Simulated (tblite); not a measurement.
Geometry relaxation, with input and output: C5H10O

System: C5H10O, SMILES C=CCOCC.
Method: GFN2-xTB geometry optimisation, gas phase (tblite 0.8.0).

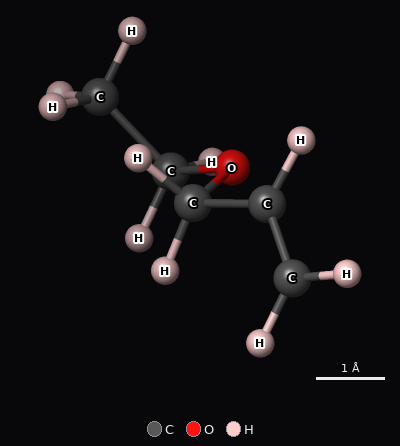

Figure 1. The starting structure (ball-and-stick view, seen at an oblique angle). Bond lengths as drawn: C–C 1.35 to 1.51 Å, C–H 1.08 to 1.11 Å and C–O 1.43 to 1.44 Å.

## The input
```
{"job": {"xc": "GFN2-xTB", "basis": "xTB", "kind": "relax"}, "charge": 0, "multiplicity": 1}
C      3.103500     0.111500    -0.066900
C      1.884600     0.662800     0.138300
C      0.620500    -0.114600     0.255500
O     -0.289200     0.441200    -0.716600
C     -1.506600    -0.300700    -0.814800
C     -2.453900    -0.009000     0.328700
H      3.979800     0.743400    -0.140900
H      3.232500    -0.951700    -0.180200
H      1.811100     1.734300     0.252300
H      0.768600    -1.178200     0.060500
H      0.199900     0.009900     1.258400
H     -1.984500     0.017400    -1.753900
H     -1.308700    -1.371000    -0.901400
H     -2.587100     1.069700     0.448800
H     -3.425400    -0.468800     0.162100
H     -2.052800    -0.387200     1.288900
```

The first line tells a small driver script what to run in tblite; the rest is the geometry in Å.

Run on 1 CPU thread, shared host.

Run as:
```bash
OMP_NUM_THREADS=1 python <driver script> task.json out
```

## What the program printed
```
step      E/eV     max force
  0    -539.34697    2.219
  1    -539.39375    1.886
  2    -539.42191    0.231
  3    -539.42509    0.207
  4    -539.42957    0.134
  5    -539.43095    0.103
  6    -539.43263    0.077
  7    -539.43353    0.083
  8    -539.43431    0.068
  9    -539.43477    0.051
 10    -539.43510    0.036
 11    -539.43510    0.036
 12    -539.43524    0.030
 13    -539.43556    0.029
 14    -539.43564    0.028
 15    -539.43581    0.034
 16    -539.43590    0.040
 17    -539.43599    0.023
 18    -539.43607    0.024
 19    -539.43615    0.024
 20    -539.43624    0.026
 21    -539.43634    0.026
 22    -539.43643    0.029
 23    -539.43650    0.023
 24    -539.43654    0.017
 25    -539.43659    0.020
 26    -539.43667    0.026
 27    -539.43679    0.032
 28    -539.43697    0.034
 29    -539.43716    0.038
 30    -539.43738    0.036
 31    -539.43766    0.054
 32    -539.43801    0.057
 33    -539.43832    0.047
 34    -539.43850    0.032
 35    -539.43863    0.027
 36    -539.43876    0.029
 37    -539.43893    0.032
 38    -539.43911    0.030
 39    -539.43923    0.025
 40    -539.43931    0.023
 41    -539.43938    0.025
 42    -539.43946    0.024
 43    -539.43954    0.025
 44    -539.43961    0.022
 45    -539.43969    0.028
 46    -539.43979    0.027
 47    -539.43990    0.028
 48    -539.44002    0.037
 49    -539.44017    0.041
 50    -539.44039    0.052
 51    -539.44081    0.059
 52    -539.44136    0.045
 53    -539.44173    0.043
 54    -539.44195    0.029
 55    -539.44208    0.047
 56    -539.44223    0.032
 57    -539.44237    0.019
 58    -539.44245    0.015
 59    -539.44249    0.017
 60    -539.44255    0.016
 61    -539.44260    0.015
 62    -539.44264    0.010
 63    -539.44266    0.009
 64    -539.44267    0.009
 65    -539.44268    0.008
 66    -539.44270    0.010
 67    -539.44272    0.014
 68    -539.44275    0.013
 69    -539.44277    0.010
 70    -539.44278    0.015
 71    -539.44280    0.009
 72    -539.44281    0.007
 73    -539.44284    0.008
 74    -539.44285    0.010
 75    -539.44286    0.008
 76    -539.44287    0.006
 77    -539.44288    0.007
 78    -539.44289    0.006
 79    -539.44290    0.007
 80    -539.44290    0.005
 81    -539.44291    0.006
 82    -539.44292    0.007
 83    -539.44293    0.008
 84    -539.44294    0.008
 85    -539.44295    0.008
 86    -539.44296    0.008
 87    -539.44297    0.007
 88    -539.44298    0.005
 89    -539.44299    0.005
 90    -539.44299    0.005
```

## Trajectory as extended XYZ (Å, eV, eV/Å), 7 of the 12 frames kept, from step=0 to step=90
```
16
Properties=species:S:1:pos:R:3:forces:R:3 step=0 energy=-539.34697
C     3.1035    0.1115   -0.0669   -1.5870   0.9240   0.1990
C     1.8846    0.6628    0.1383    2.0650  -0.8070  -0.0890
C     0.6205   -0.1146    0.2555   -0.4320   0.6970  -0.6340
O    -0.2892    0.4412   -0.7166   -0.2220  -0.9060   0.3180
C    -1.5066   -0.3007   -0.8148    0.2040   0.6380  -0.3770
C    -2.4539   -0.0090    0.3287   -0.0380   0.0290   0.9620
H     3.9798    0.7434   -0.1409   -0.1570  -0.2420   0.0340
H     3.2325   -0.9517   -0.1802    0.0320   0.0580   0.0060
H     1.8111    1.7343    0.2523   -0.1800  -0.0520  -0.0610
H     0.7686   -1.1782    0.0605    0.0910  -0.1510  -0.0610
H     0.1999    0.0099    1.2584   -0.0350  -0.0010   0.1640
H    -1.9845    0.0174   -1.7539    0.2480   0.0830   0.1050
H    -1.3087   -1.3710   -0.9014    0.1510  -0.1820   0.0920
H    -2.5871    1.0697    0.4488    0.0010  -0.1660  -0.1430
H    -3.4254   -0.4688    0.1621    0.0720  -0.0030  -0.0410
H    -2.0528   -0.3872    1.2889   -0.2150   0.0820  -0.4750
16
Properties=species:S:1:pos:R:3:forces:R:3 step=16 energy=-539.43590
C     3.0861    0.1225   -0.0680    0.0150  -0.0150   0.0030
C     1.9016    0.6637    0.1369   -0.0270   0.0250  -0.0160
C     0.6208   -0.1051    0.2357    0.0210  -0.0030   0.0110
O    -0.2830    0.4069   -0.7243    0.0060  -0.0050   0.0060
C    -1.5036   -0.2894   -0.8089   -0.0010  -0.0030  -0.0040
C    -2.4585   -0.0057    0.3501    0.0040  -0.0050  -0.0080
H     3.9804    0.7193   -0.1269   -0.0060  -0.0090   0.0020
H     3.2131   -0.9420   -0.1783    0.0060  -0.0080   0.0110
H     1.7852    1.7338    0.2300   -0.0050   0.0080  -0.0070
H     0.7939   -1.1784    0.0588    0.0070   0.0050  -0.0120
H     0.2106    0.0129    1.2527    0.0020   0.0020  -0.0090
H    -1.9525    0.0480   -1.7474    0.0030   0.0190   0.0080
H    -1.3148   -1.3720   -0.8838   -0.0070   0.0010   0.0110
H    -2.6014    1.0674    0.4536   -0.0070  -0.0120   0.0000
H    -3.4184   -0.4749    0.1526    0.0010   0.0060   0.0070
H    -2.0672   -0.3981    1.2860   -0.0130  -0.0060  -0.0040
16
Properties=species:S:1:pos:R:3:forces:R:3 step=32 energy=-539.43801
C     3.0990    0.1190   -0.0428   -0.0080  -0.0070  -0.0010
C     1.9102    0.6702    0.1049   -0.0260   0.0020  -0.0050
C     0.6316   -0.1008    0.2205   -0.0200  -0.0030   0.0030
O    -0.2958    0.4239   -0.7082    0.0110   0.0420  -0.0370
C    -1.5130   -0.2777   -0.8023    0.0160   0.0010  -0.0120
C    -2.4726   -0.0184    0.3578   -0.0030   0.0070   0.0140
H     3.9956    0.7092   -0.1192    0.0020   0.0060   0.0170
H     3.2249   -0.9504   -0.0871    0.0140  -0.0110  -0.0040
H     1.7889    1.7432    0.1406   -0.0090  -0.0020  -0.0160
H     0.8048   -1.1693    0.0206   -0.0010  -0.0210   0.0040
H     0.2425   -0.0017    1.2472    0.0030   0.0000   0.0230
H    -1.9617    0.0760   -1.7350   -0.0100   0.0160   0.0060
H    -1.3211   -1.3570   -0.8990    0.0090  -0.0250   0.0190
H    -2.6130    1.0514    0.4838   -0.0090   0.0320   0.0020
H    -3.4339   -0.4778    0.1478   -0.0130  -0.0120  -0.0240
H    -2.0939   -0.4306    1.2893    0.0430  -0.0250   0.0140
16
Properties=species:S:1:pos:R:3:forces:R:3 step=49 energy=-539.44017
C     3.1069    0.1126   -0.0075   -0.0210  -0.0040   0.0020
C     1.9110    0.6644    0.0649    0.0040  -0.0030   0.0100
C     0.6287   -0.0973    0.1979   -0.0010   0.0060  -0.0030
O    -0.3058    0.4460   -0.7115    0.0040   0.0340   0.0040
C    -1.5213   -0.2566   -0.8049    0.0170   0.0010  -0.0030
C    -2.4693   -0.0308    0.3734    0.0010  -0.0050  -0.0140
H     4.0018    0.7058   -0.0866   -0.0090  -0.0080  -0.0030
H     3.2423   -0.9571    0.0180    0.0000   0.0190   0.0090
H     1.7813    1.7370    0.0243    0.0110  -0.0260   0.0030
H     0.7812   -1.1680   -0.0108    0.0260   0.0040   0.0080
H     0.2604   -0.0014    1.2339    0.0010   0.0070  -0.0110
H    -1.9790    0.1141   -1.7268   -0.0300  -0.0050   0.0280
H    -1.3210   -1.3333   -0.9209   -0.0270  -0.0110  -0.0080
H    -2.6186    1.0343    0.5331    0.0190  -0.0040  -0.0110
H    -3.4289   -0.4906    0.1544   -0.0110  -0.0090   0.0070
H    -2.0774   -0.4704    1.2881    0.0140   0.0040  -0.0190
16
Properties=species:S:1:pos:R:3:forces:R:3 step=57 energy=-539.44237
C     3.1063    0.1065    0.0372   -0.0020  -0.0020  -0.0040
C     1.9092    0.6599    0.0314    0.0040   0.0070   0.0070
C     0.6214   -0.0893    0.1720   -0.0100   0.0040  -0.0100
O    -0.3132    0.4553   -0.7373   -0.0120  -0.0020  -0.0040
C    -1.5350   -0.2391   -0.8211   -0.0050  -0.0050   0.0080
C    -2.4488   -0.0492    0.3899    0.0080  -0.0060  -0.0030
H     4.0035    0.6945   -0.0506   -0.0040   0.0050   0.0020
H     3.2433   -0.9580    0.1379   -0.0140   0.0000   0.0030
H     1.7812    1.7268   -0.0798    0.0170   0.0080  -0.0040
H     0.7686   -1.1624   -0.0256   -0.0070  -0.0060   0.0010
H     0.2572    0.0209    1.2077    0.0030  -0.0050   0.0020
H    -2.0211    0.1651   -1.7137    0.0100  -0.0030   0.0100
H    -1.3475   -1.3131   -0.9801    0.0000   0.0060   0.0020
H    -2.6006    1.0113    0.5769    0.0030  -0.0150  -0.0030
H    -3.4107   -0.5158    0.1933    0.0110   0.0130   0.0010
H    -2.0214   -0.5046    1.2806   -0.0030   0.0010  -0.0080
16
Properties=species:S:1:pos:R:3:forces:R:3 step=73 energy=-539.44284
C     3.1038    0.1036    0.0663    0.0030  -0.0030   0.0000
C     1.9104    0.6612    0.0041    0.0000  -0.0010  -0.0040
C     0.6182   -0.0795    0.1526   -0.0020   0.0040   0.0000
O    -0.3228    0.4706   -0.7457   -0.0020  -0.0030  -0.0020
C    -1.5421   -0.2280   -0.8256   -0.0010  -0.0030   0.0030
C    -2.4388   -0.0642    0.4011   -0.0030   0.0000  -0.0010
H     4.0064    0.6822   -0.0268   -0.0010   0.0000   0.0010
H     3.2289   -0.9555    0.2233    0.0030  -0.0040  -0.0010
H     1.7912    1.7220   -0.1613    0.0000   0.0040   0.0000
H     0.7565   -1.1537   -0.0478    0.0000   0.0050   0.0020
H     0.2654    0.0289    1.1926   -0.0040   0.0010   0.0020
H    -2.0417    0.1899   -1.7041    0.0040  -0.0040   0.0050
H    -1.3514   -1.2980   -1.0056   -0.0010   0.0010  -0.0030
H    -2.5850    0.9920    0.6132    0.0030   0.0010   0.0060
H    -3.4049   -0.5219    0.2071    0.0000  -0.0010  -0.0030
H    -2.0016   -0.5407    1.2755   -0.0010   0.0000  -0.0040
16
Properties=species:S:1:pos:R:3:forces:R:3 step=90 energy=-539.44299
C     3.1015    0.1015    0.0616    0.0000   0.0000  -0.0020
C     1.9103    0.6649    0.0073   -0.0010  -0.0010   0.0020
C     0.6161   -0.0725    0.1552   -0.0010  -0.0010   0.0020
O    -0.3220    0.4677   -0.7522   -0.0020   0.0000   0.0020
C    -1.5407   -0.2327   -0.8270   -0.0010  -0.0020  -0.0010
C    -2.4365   -0.0662    0.4002    0.0000  -0.0010  -0.0010
H     4.0062    0.6778   -0.0271   -0.0010  -0.0020  -0.0040
H     3.2233   -0.9597    0.2066    0.0000   0.0020   0.0020
H     1.7962    1.7279   -0.1473   -0.0030  -0.0010   0.0000
H     0.7555   -1.1485   -0.0340    0.0000  -0.0010   0.0010
H     0.2578    0.0462    1.1921    0.0010   0.0020   0.0030
H    -2.0419    0.1813   -1.7061    0.0020   0.0020   0.0000
H    -1.3493   -1.3031   -1.0039    0.0010   0.0000  -0.0020
H    -2.5719    0.9902    0.6186    0.0020  -0.0010   0.0010
H    -3.4071   -0.5131    0.2028    0.0010   0.0010  -0.0030
H    -2.0052   -0.5527    1.2720    0.0010   0.0010   0.0000
```

## Key numbers

```tsv
quantity	value
outcome	converged
total energy	−539.4430 eV
wall time	0.59 s
peak memory	0.18 GiB
```

Hardware used: one thread of Intel Xeon Platinum 8259CL. The machine was shared with other jobs.
